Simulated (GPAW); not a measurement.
# Deformation density of RbBr

RbBr (space group Pm3̄m, No. 221), a = 4.195 Å. The map shows the electron density less that of free, spherical, neutral atoms set at the same places, in a plane through a Rb atom and its nearest Br neighbour. It comes from a density by PBE in GPAW (a 450 eV cutoff and 5 × 5 × 5 k-points). The geometry is the one relaxed with PBE. Green marks more electrons than in the free atoms, pink fewer; grey discs hide the 0.65 Å about each nucleus in or near the plane.

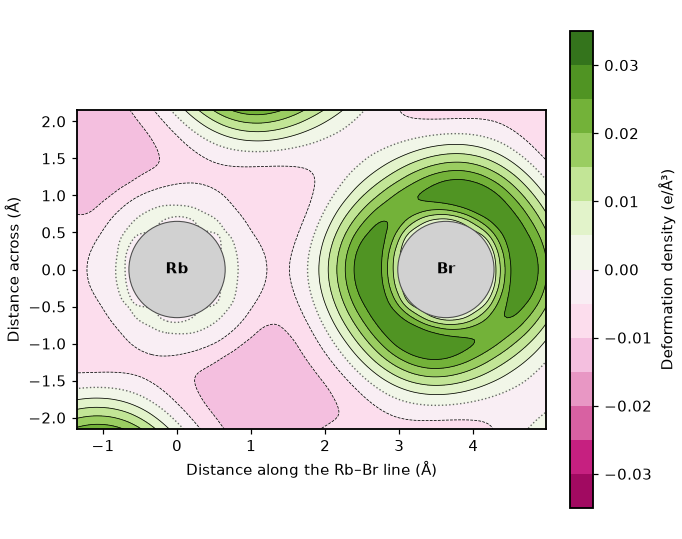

Rb and Br are 3.63 Å apart. Along the line between them the deformation density peaks 1.05 Å from Br, at 0.032 e/Å³; halfway it is 0.001 e/Å³. Hardly any density gathers halfway, as is usual where the bonding is mostly ionic. Summed over the region nearest to each atom, the charges are Br −0.29 e and Rb +0.29 e (positive: electrons lost). Charges counted in this way are much smaller than oxidation numbers. This is not the usual form of RbBr, which has the space group Fm3̄m.

Unless a measurement is named, the values are calculated.

Run time: 17 s on 1 thread of Intel Xeon at 2.80GHz (Skylake/Cascade Lake), shared host (GPAW, SCF and density, PBE, RbBr, 2 atoms, k-mesh 5×5×5, cutoff 450 eV).
